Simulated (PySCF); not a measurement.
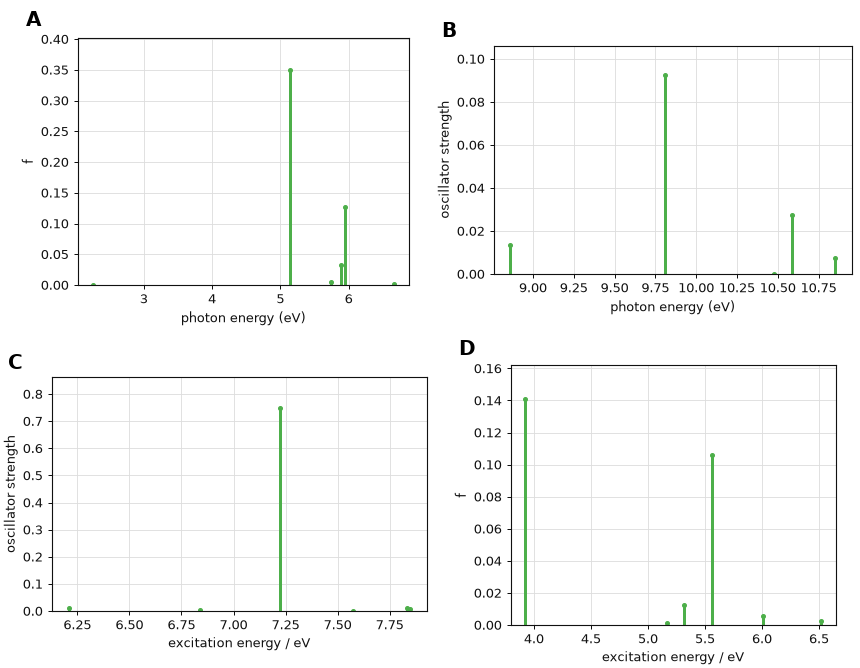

Vertical TDDFT excitations, CAM-B3LYP/def2-SVPD (IEF-PCM acetone) with PySCF 2.14.0, at a PBE0-D3(BJ)/def2-SVP geometry (no frequency check). Each panel shows the lowest singlet states that were computed.

Question: Pair each panel with its molecule.
1. C₅H₅F₃, SMILES FC(F)=C(F)C1CC1
2. C₃H₆Se, SMILES CCC=[Se]
3. C₃H₉O⁺, SMILES C[O+](C)C
4. C₈H₁₁⁺, SMILES CCC1=CC=CC[CH+]1

Answer: A: 2 (S1 at 2.25 eV, brightest at 5.14 eV)
B: 3 (S1 at 8.86 eV, brightest at 9.81 eV)
C: 1 (S1 at 6.21 eV, brightest at 7.22 eV)
D: 4 (S1 at 3.92 eV, brightest at 3.92 eV)

Caveats, for all or some of the runs: core orbitals are frozen in the response; one conformer of a flexible molecule; spin-orbit coupling is left out, and with Se it can shift these levels and split any degenerate set.

Run times: 4 timed runs behind this (TDDFT CAM-B3LYP/def2-SVPD; inputs of 10 to 19 atoms) took 33 to 97 s of wall time each, on one thread of AMD EPYC or Intel Xeon at 2.5 GHz. The hosts were shared with other jobs, which can slow a run.
